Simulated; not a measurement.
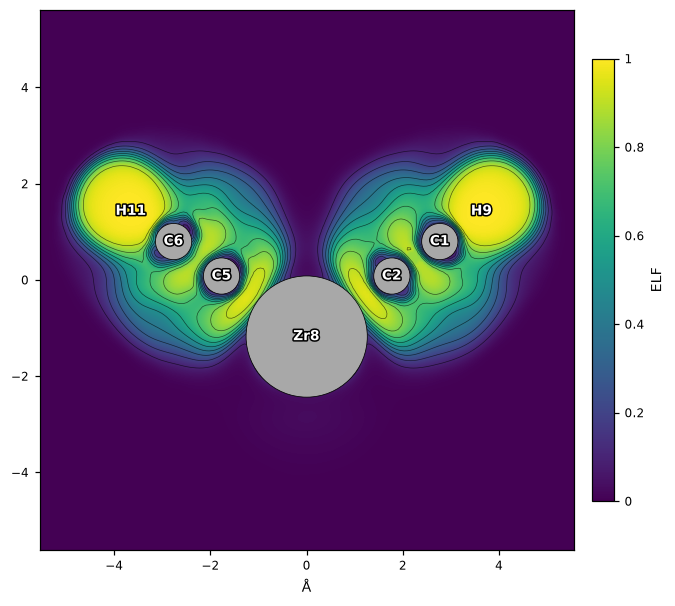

Figure 1: C6H3FZr (SMILES C#[C][Zr]([F])([C]#C)[C]#C). ELF on the plane of atoms C2, Zr8 and C5. Grey discs cover the atomic cores.

Geometry: PBE0-D4/def2-SVP; core potentials replace the inner electrons of Zr.

Method: isolated molecule in a Gaussian basis; Kohn-Sham density functional theory, functional PBE0.

The calculation's input:

```
crystal:
  periodic: [false, false, false]
  atoms:
    - symbol: C
      position_ang: [-0.644905, 0.320473, 3.104197]
    - symbol: C
      position_ang: [-0.689943, 0.241614, 1.880236]
    - symbol: C
      position_ang: [0.651393, 1.523647, -1.136139]
    - symbol: C
      position_ang: [1.451448, 2.324468, -1.610409]
    - symbol: C
      position_ang: [-0.172185, -1.911233, -0.883223]
    - symbol: C
      position_ang: [0.164174, -3.044052, -1.214758]
    - symbol: F
      position_ang: [-2.492609, 0.469124, -0.903575]
    - symbol: Zr
      position_ang: [-0.748106, 0.096291, -0.286261]
    - symbol: H
      position_ang: [-0.603152, 0.389151, 4.178654]
    - symbol: H
      position_ang: [2.155515, 3.026454, -2.025648]
    - symbol: H
      position_ang: [0.461492, -4.038237, -1.504782]
basis:
  gaussian:
    orbitals: def2-SVPD
output: {forces: true, orbitals: {seedname: orbitals}}
hamiltonian:
  xc: {name: PBE0}
```

Run with:

```sh
dft run input.yaml --threads 2 --pin off --max-ram 6090MiB --events-out events.jsonl --progress --plain --runs-dir runs
```

### What does the map show?

Atoms in the plane: C, Zr and H.
C–C (1.23 Å): the ELF peaks at about 0.85 between the atoms (a multiple bond).
C–Zr (2.17 Å): the ELF peaks at about 0.95 in the valence shell of C, 0.7 Å from its nucleus, and is about 0.40 at the midpoint.
C–H (1.08 Å): the ELF climbs to about 1 towards the hydrogen, as it does in any bond to H: a covalent bond by its length.

Time and hardware: the run behind this (11 atoms in its input) took 11 s (wall time) on 2 threads of Arm Neoverse V2. The host was shared, and the program was a development build.
